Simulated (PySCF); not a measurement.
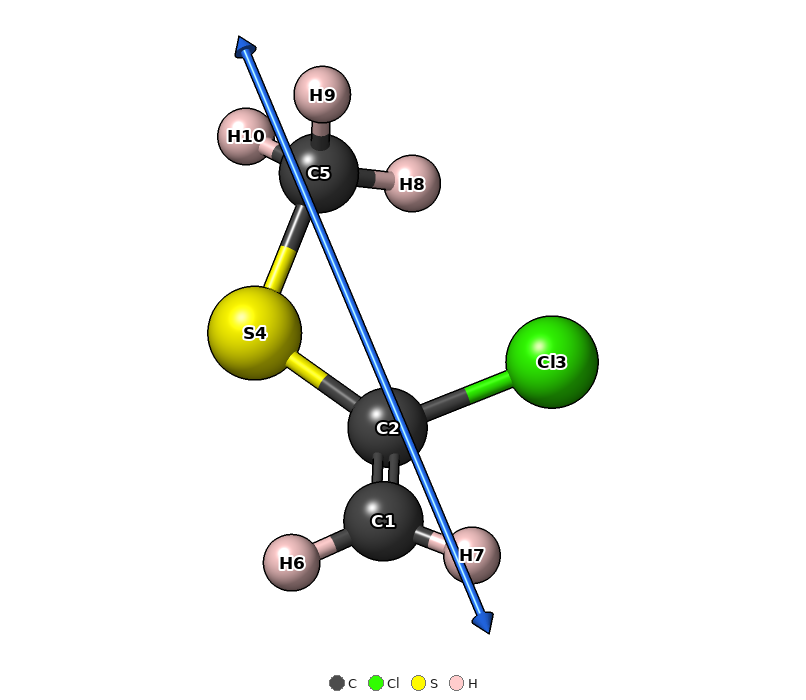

The double arrow shows the direction of the transition dipole to excited singlet state 2 (its length means nothing). Geometry: a frame of a GFN2-xTB molecular-dynamics simulation, not a minimum. Level of theory: TDDFT PBE0/def2-SVPD, vertical, gas phase, core orbitals frozen in the response (PySCF 2.14.0).

How is the transition polarised?

Close to the long direction C1···C5.

Where does the transition lie, and how strong is it?

5.11 eV (243 nm), oscillator strength 0.12, mainly HOMO → LUMO+1 (weight 0.80); transition dipole 2.53 D.

Cost: the TDDFT PBE0/def2-SVPD run behind this (10 atoms in its input) took 27 s (wall time) on one thread (processor not recorded).
